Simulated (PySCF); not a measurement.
**Single-point calculation of CH4Si**

CH4Si, computed with RHF-MP2, frozen core/def2-QZVPP, density fitting (PySCF 2.14.0).

The geometry comes from this level: PBE0-D4/def2-TZVP.

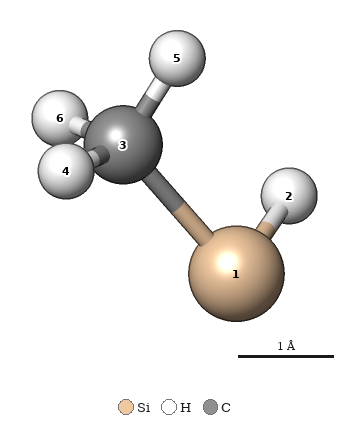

**Figure 1.** The structure as given in the input (ball-and-stick view, seen at a tilt; atoms are numbered from 1 in the order of the input). Bond lengths as drawn: C–H 1.09 to 1.10 Å, C–Si 1.89 Å and H–Si 1.53 Å.

Input file
```python
import json, numpy as np
from pyscf import gto, scf, dft, mp, cc
EV, BOHR = 27.211386245988, 0.529177210903
mol = gto.M(atom="""
Si -1.368887 0.569614 -0.254911
H -1.616562 0.359284 1.241314
C 0.103117 1.729717 0.011008
H 0.556701 2.084001 -0.915370
H -0.218856 2.595558 0.604273
H 0.868554 1.228231 0.616534
""", basis="def2-qzvpp", charge=0, spin=0, max_memory=8670, verbose=0)
def mean_field(mol, dm=None):
    mf = scf.RHF(mol).density_fit()
    mf.conv_tol = 1e-9
    mf.kernel(dm0=dm)
    if not mf.converged: mf = mf.newton().run(mf.mo_coeff, mf.mo_occ)
    assert mf.converged
    return mf
def d4(mol):
    return 0.0, np.zeros((6, 3))
def energy_and_gradient(mol, dm=None):
    mf = mean_field(mol, dm); e, g = d4(mol)
    return mf, (mf.e_tot + e) * EV, (mf.nuc_grad_method().kernel()[:6] + g) * EV / BOHR
out = {}
mf = mean_field(mol); frozen = 6
print(f"Hartree-Fock energy {mf.e_tot * EV:.6f} eV")
m2 = mp.MP2(mf, frozen=frozen or None).run()
out.update(reference=mf.e_tot * EV, same_spin=m2.e_corr_ss * EV, opposite_spin=m2.e_corr_os * EV, energy=m2.e_tot * EV, converged=True, frozen=frozen)
print(f"MP2 correlation {m2.e_corr * EV:.6f} eV")
out['s2'] = mf.spin_square()[0]; out['nelec'] = mol.nelec
print(f"Total energy {out['energy']:.6f} eV, <S^2> {out['s2']:.4f}")
json.dump(out, open("out.json", "w"), default=float)
```

Launched with:
```bash
OMP_NUM_THREADS=4 python run.py
```

What the program printed
```
Hartree-Fock energy -8955.248843 eV
MP2 correlation -8.226900 eV
Total energy -8963.475742 eV, <S^2> 0.0000
```

Key numbers

```json
{"quantity": "outcome", "value": "converged"}
{"quantity": "total energy", "value": "−8963.4757 eV"}
{"quantity": "mean-field energy", "value": "−8955.2488 eV"}
{"quantity": "hardware", "value": "4 threads of Intel Xeon @ 2.50GHz, 180 GiB of memory available, shared host"}
{"quantity": "wall time", "value": "2.8 s (CPU time 4.8 s)"}
{"quantity": "peak memory", "value": "0.23 GiB"}
```
